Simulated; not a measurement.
# Pd/LiF/Fe: predicting the conductance of a thicker barrier

**Method.** Plane waves with PAW datasets, PBE. Interfaces are relaxed in a short slab (with D3(BJ) where the barrier is layered), set between ideal electrode layers that go on as semi-infinite leads, and the zero-bias conductance G at 300 K comes from T(E) on a typed mesh. The error is the largest of the program's estimates from energy step, mesh, the leads' potential steps and neutrality; its separate bound for narrow resonances between the energies solved isn't counted and can be far larger. The lower electrode is Pd (fcc 001), the upper Fe (bcc 001) and the barrier LiF (rock salt 001), on a net of side 2.786 Å; d is the distance between the electrodes' last planes. The runs are spin-polarised, with magnetic electrodes parallel.

Runs in hand:

| planes in the barrier | d (Å) | G (S/m²) | error (%) | lead step (meV) |
| --- | --- | --- | --- | --- |
| 2 | 7.52 | 1.14e12 | 9 | 7 |
| 3 | 9.80 | 3.38e10 | 12 | 7 |

Task: A further run has 4 planes, d = 12.08 Å. Fit G ∝ exp(−βd) to the rows shown and predict its conductance.

**Worked fit.** Through two points, β = ln(1.14e12 / 3.38e10) / (9.80 − 7.52) = 3.52 / 2.28 = 1.543 Å⁻¹. From the last point shown, G = 3.38e10 × exp(−1.543 × 2.28) = 1.00e9 S/m².

**The withheld run.** The run gave 6.59e8 S/m², with an error estimate of 17 % and a lead step of 7 meV. The prediction is 1.52 times that, too high by 52 %. That lies within the runs' own error estimates, carried through the fit.

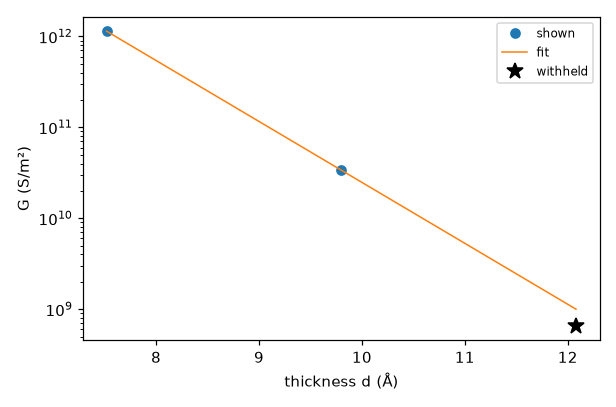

Fit and withheld run.

Caveats: The interfaces are ideal, one cell wide, strained to a common net and relaxed from one registry with their symmetry kept. PBE's gaps are too small, so true decay constants are likely larger where the Fermi level lies deep in a gap. No spin-orbit coupling, phonons, disorder or image charges enter. The rows shown are chosen by tests on error estimates (under 100 to 120 %), lead steps (under 150 meV, though the program warns over 25), intact interfaces and, for fits, a steady trend in the rows shown; the data set holds 414 series of this kind, and not all pass.

Measured cost of this study's runs, whether or not they are used above (cutoff 420 eV), all on 4 threads of Arm Neoverse V2, shared host:

| run | level | formula | atoms | k-mesh | wall time |
| --- | --- | --- | --- | --- | --- |
| cell relaxation | PBE | Pd | 2 | 12×12×8 | 3.1 s |
| cell relaxation | PBE, spin-polarised | Fe | 2 | 12×12×11 | 12 s |
| relaxation of atoms | PBE, spin-polarised | LiFePdF | 16 | 8×8×1 | 4.8 min |
| SCF and transmission | PBE, spin-polarised | Li2Fe13Pd8F2 | 25 | 10×10×1 | 8.9 min |
| SCF and transmission | PBE, spin-polarised | Li3Fe13Pd8F3 | 27 | 10×10×1 | 10 min |
| SCF and transmission | PBE, spin-polarised | Li4Fe13Pd8F4 | 29 | 10×10×1 | 11 min |
